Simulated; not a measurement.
# Relaxation around W on the B site in BAs

W on the B site in BAs, a crystal with space group F4̄3m: neutral, in a supercell of 54 atoms whose total spin moment was set to 3 μB. The atoms were relaxed with r²SCAN.

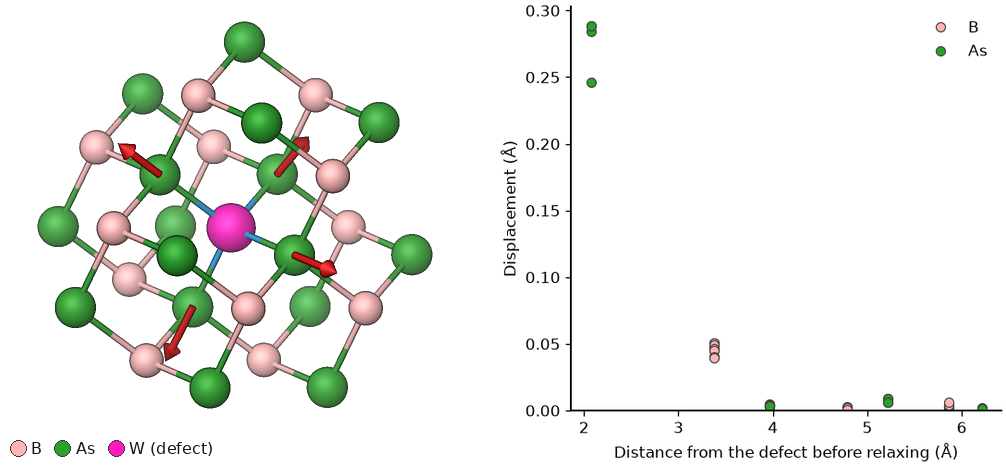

Left: the surroundings of the defect before relaxing, with arrows 5 times as long as the displacements. Right: how far each other atom moves.

The nearest neighbours of the W atom are four As. Their distance from it grows from 2.07 to 2.35 Å on average. The largest displacement of another atom is 0.29 Å; beyond 5.1 Å, half the shortest distance between a defect and its periodic image, no atom moves by more than 0.01 Å.

Run time: 16 min on 4 threads of Arm Neoverse V2, shared host (relaxation of atoms, r2SCAN, spin-polarised, B26As27W, 54 atoms, k-mesh 2×2×2, cutoff 500 eV).
